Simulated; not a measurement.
# Single-point calculation, with input and output: SnSe

The run: single-point calculation of SnSe (Fm-3m, 2 atoms in the cell). Method and program: DFT, PBEsol, plane waves, PAW, no spin polarisation.

The structure was built on a prototype by a generator. The geometry comes from this level: r2SCAN. It belongs to a series of runs on one base structure; here: scf.occupations = cold 0.2.

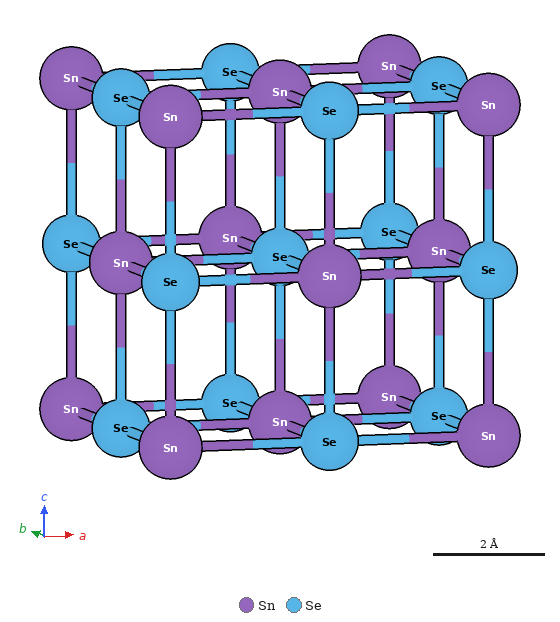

Fig. 1: The input geometry (ball-and-stick view of the cell 4 times as large as that of the calculation, set on its symmetry axes, seen slightly off an axis). An atom can appear more than once, as a periodic image.

Input:
```yaml
crystal:
  lattice:
    - [0.0, 3.0021131538, 3.0021131538]
    - [3.0021131538, 0.0, 3.0021131538]
    - [3.0021131538, 3.0021131538, 0.0]
  atoms:
    - { symbol: Sn, position: [0.0, 0.0, 0.0] }
    - { symbol: Se, position: [0.5, 0.5, 0.5] }
kpoints:
  mp_grid: { grid: [6, 6, 6] }
hamiltonian:
  xc: pbesol
scf:
  occupations: { method: cold, width: 0.2 }
  n_extra_bands: 4
output:
  forces: true
  stress: true
  eigenvalues: true
```

Run on 4 threads of Arm Neoverse V1, 112 GiB of memory available, shared host.

Launch command:
```bash
dft run input.yaml --threads 4 --pin off --max-ram 3686MiB --backend cpu --events-out ev --progress --plain --runs-dir out
```

The program's output:
```
scf.n_extra_bands = 4 over 15 filled bands (N_el = 30.0): the run solves 19 bands
Engine: dft, aarch64-unknown-linux-gnu
Pseudopotentials: kind: paw
Pseudopotential: Sn, paw, valence charge 14, recommended cutoff 420 eV (normal), Sn.paw
Pseudopotential: Se, paw, valence charge 16, recommended cutoff 420 eV (normal), Se.paw
Functional definition: PBEsol
  exchange = pbesol_x
  correlation = pbesol_c
Crystal: 2 atoms, lattice volume = 54.114 Å³
Basis set: ecut = 420 eV, 1067 PW (Γ), exchange–correlation on 60×60×60 points (8 copies of the dense FFT grid, shifted against one another)
Bands: 19, of which v1, the nominal top of the filled ones, is band 15 counted from 1 (14 counted from 0)
Symmetry: 48 space group operations
Space group: Fm-3m (ITA 225), of the structure as read, at distance tolerance 3.8e-5 Å
k-points: 16 of 216
Non-local potential: Sn, projectors of the file, l = 0: 2, l = 1: 2, l = 2: 2, l = 3: 2
Non-local potential: Se, projectors of the file, l = 0: 2, l = 1: 2, l = 2: 3, l = 3: 1
PAW form: soft (Blöchl's): semilocal exchange-correlation on the pseudo side does not see the compensation charge
PAW frozen core: Sn, regenerated for the run's functional, and the local potential with it (the file was generated under x = pbe(κ = 0.804, μ = 0.2195149727645171), c = pbe(β = 0.06672455060314922))
PAW frozen core: Se, regenerated for the run's functional, and the local potential with it (the file was generated under x = pbe(κ = 0.804, μ = 0.2195149727645171), c = pbe(β = 0.06672455060314922))
PAW one-centre angular grid: Sn, 590 points (default); XC on 64 Gauss nodes
PAW one-centre angular grid: Se, 590 points (default); XC on 64 Gauss nodes
Initial density: superposition of atomic densities (neutral atoms: chi_scale 0, normalization atom), corrected by the library's trained network
Initial wavefunctions: pseudopotential atomic-orbital guess
Functional: x = pbesol(κ = 0.804, μ = 0.12345679012345678), c = pbesol(β = 0.046)
SCF iter   1: F=—  HF=-11374.868063 eV  |F-HF|=—  |Δ(HF+E_count)|=         —  Δρ=3.13e-3  dr2=9.31e-3  ethr=1.77e-3  ⟨swp⟩=5.1  Hψ=1372  notcnv=0
preconditioner: auto → none  [insulator: Δε(μ)=0.709 eV  Ē_g=17.315 eV  σ=0.200 eV  W_gap=1.00  n_scr=14 (ndim 8)  ℏωp=22.6 eV  f_vac=0.015  D(μ)=-0.00/eV (n_scr^D=0)  ε∞_Penn≈2.7]
SCF iter   2: F=—  HF=-11374.860319 eV  |F-HF|=—  |Δ(HF+E_count)|=   4.15e-3  S|Δr|=   9.78e-3  Δρ=1.20e-3  dr2=8.84e-4  ethr=3.10e-5  ⟨swp⟩=2.0  Hψ=510  notcnv=0
SCF iter   3: F=—  HF=-11374.860749 eV  |F-HF|=—  |Δ(HF+E_count)|=   2.84e-4  S|Δr|=   1.93e-3  Δρ=4.12e-4  dr2=9.27e-5  ethr=2.95e-6  ⟨swp⟩=2.3  Hψ=513  notcnv=0
SCF iter   4: F=—  HF=-11374.860615 eV  |F-HF|=—  |Δ(HF+E_count)|=   1.61e-6  S|Δr|=   3.78e-4  Δρ=1.75e-4  dr2=1.15e-5  ethr=3.09e-7  ⟨swp⟩=2.1  Hψ=459  notcnv=0
SCF iter   5: F=—  HF=-11374.860614 eV  |F-HF|=—  |Δ(HF+E_count)|=   2.80e-6  S|Δr|=   1.42e-5  Δρ=2.52e-5  dr2=2.69e-7  ethr=3.82e-8  ⟨swp⟩=2.4  Hψ=509  notcnv=0
SCF iter   6: F=-11374.860608 eV  HF=-11374.860608 eV  |F-HF|=2.89e-8  |Δ(HF+E_count)|=   6.26e-7  S|Δr|=   1.56e-5  Δρ=4.61e-6  dr2=7.44e-9  ethr=3.33e-10  ⟨swp⟩=5.6  Hψ=1426  notcnv=0
Mixer restart at iter 6: flushing history
SCF iter   7: F=—  HF=-11374.874526 eV  |F-HF|=—  |Δ(HF+E_count)|=         —  Δρ=3.32e-5  dr2=1.65e-7  ethr=2.48e-11  ⟨swp⟩=2.0  Hψ=544  notcnv=0
SCF iter   8: F=—  HF=-11374.874526 eV  |F-HF|=—  |Δ(HF+E_count)|=   3.67e-7  S|Δr|=   4.29e-8  Δρ=1.34e-5  dr2=1.65e-7  ethr=2.48e-11  ⟨swp⟩=3.4  Hψ=703  notcnv=0
SCF iter   9: F=-11374.874526 eV  HF=-11374.874526 eV  |F-HF|=3.31e-9  |Δ(HF+E_count)|=   6.19e-8  S|Δr|=   1.12e-8  Δρ=3.36e-6  dr2=5.03e-9  ethr=2.48e-11  ⟨swp⟩=2.6  Hψ=1164  notcnv=0
SCF 1 converged in 9 iterations: F = -11374.874526 eV  dr2 = 5.03e-9
  greatest PAW one-centre occupation: 1.000 electrons in one spin orbital (limit 2), on the Se atom at site 1 (counted from 0), in its partial waves of l = 2
SCF converged after 9 iterations
Stability not checked: this state was not tested for a lower state beside it, because cold or Methfessel-Paxton smearing, or corrected tetrahedra, fill the levels in a way that the test cannot read (fill_not_monotonic; see scf.lower_state_search)
Free energy (F): -11374.874526 eV
F+E_penalty+E_count: -11374.874527 eV  (lagrangian_ev)
Harris-Foulkes:  -11374.874526 eV  (|F-HF|=3.31e-9)
Internal energy: -11374.874526 eV  (E = F + TS)
E sigma→0 (E₀):  -11374.874526 eV
Fermi energy:    9.352360 eV
Smearing:        width narrowed from 0.2000 eV (input) to 0.0952 eV after iteration 6, whose occupations did not sum to the number of electrons (Fermi level in a gap)
Step filling:    the computed levels leave a gap of 0.6779 eV = 7.1 smearing widths at the electron count; against every level under it full and every level over it empty, smearing changes F+E_penalty+E_count by +3.48e-8 meV and its σ→0 estimate by -2.08e-6 meV
--- Per-component energies (eV) ---
  E_band       = -478.134334
  E_kinetic    = 303.219072
  E_local      = -3314.438859  (includes V_loc(G=0)·N_el)
  E_nonlocal   = -623.543922
  E_hartree    = 1741.702819
  E_xc         = -483.139862
  E_vxc        = -195.335340  (∫ρ·V_xc dr)
  E_paw        = -5929.535272  (= ΣΔE_a)
  E_vpaw       = -131.437611  (= ΣTr[D̂ρ^β])
  E_aug_tail   = -0.000616  (compensation charges beyond the density's cutoff)
  E_ewald      = -3070.431176
  E_core_change = 1.293290  (= ΣΔE_core)
  E_smearing   = 0.000000  (= −TS)
  E_closure    = 0.000000  (closes the sum)
  E_count      = -0.000001  (occupations off the electron count; not in F)
  Σ components = -11374.874526   (vs F -11374.874526, Δ=0.00e0)
--- Forces (eV/Å), atoms counted from 1 ---
  atom   1  Sn    -0.00000000    -0.00000000     0.00000000
  atom   2  Se     0.00000000     0.00000000     0.00000000
  max |Σ_I F_I| component: 1.37e-29 eV/Å
--- Stress (GPa, compression-positive) ---
       -1.887717       0.000000      -0.000000
        0.000000      -1.887717       0.000000
       -0.000000       0.000000      -1.887717
  P = ⅓ Tr σ = -1.8877 GPa (-18.877 kbar)
--- Band table (eV; the first three rows and the last of 16) ---
  k-point 0: bands = ["-38.7350", "-38.7350", "-38.7332", "-38.7332", "-38.7332", "-12.4746", "-12.4746", "-12.4742", "-12.4742", "-12.4742", "-4.9060", "3.9498", "6.8260", "6.8260", "6.8260", "13.3567", "13.3567", "13.3567", "14.8409"]
  k-point 1: bands = ["-38.7350", "-38.7350", "-38.7332", "-38.7332", "-38.7332", "-12.4767", "-12.4767", "-12.4735", "-12.4708", "-12.4708", "-4.7123", "3.0085", "6.8616", "6.8616", "7.5432", "12.0091", "12.2213", "12.2213", "14.8253"]
  k-point 2: bands = ["-38.7350", "-38.7350", "-38.7332", "-38.7332", "-38.7332", "-12.4810", "-12.4810", "-12.4723", "-12.4641", "-12.4641", "-4.2477", "1.5853", "6.9789", "6.9789", "8.4400", "10.4335", "10.8234", "10.8234", "15.6952"]
  k-point 15: bands = ["-38.7350", "-38.7349", "-38.7332", "-38.7331", "-38.7331", "-12.4983", "-12.4749", "-12.4714", "-12.4622", "-12.4557", "-3.6475", "2.2532", "3.8458", "4.7466", "7.2590", "11.6585", "12.9643", "14.4073", "15.1457"]
```

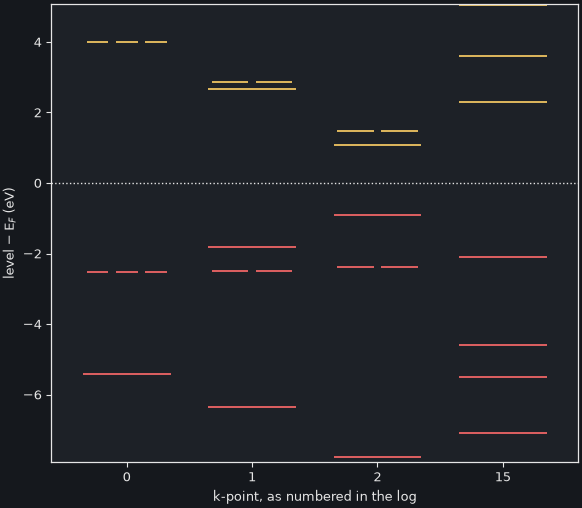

Fig. 2: Kohn–Sham levels near the Fermi level (dotted) at the few k-points that the log prints; levels within 0.02 eV of each other stand side by side. Among these points the highest filled and lowest empty levels are 1.99 eV apart; the gap on the full mesh, 0.68 eV, has an edge at a point that isn't printed.

Results in brief:

| quantity | value |
| --- | --- |
| outcome | converged |
| space group (tolerance 0.01 Å) | Fm-3m (225) |
| electrons treated | 30 |
| free energy | −11374.8745 eV |
| Fermi energy | 9.352 eV |
| gap on the k-point mesh | 0.68 eV |
| pressure | −1.89 GPa |
| largest force (length of the vector) | under 0.001 eV/Å |
| wall time | 0.64 s (CPU time 1.8 s) |
| peak memory | 0.33 GiB |

Settings chosen away from the usual ones: scf.occupations = cold 0.2.
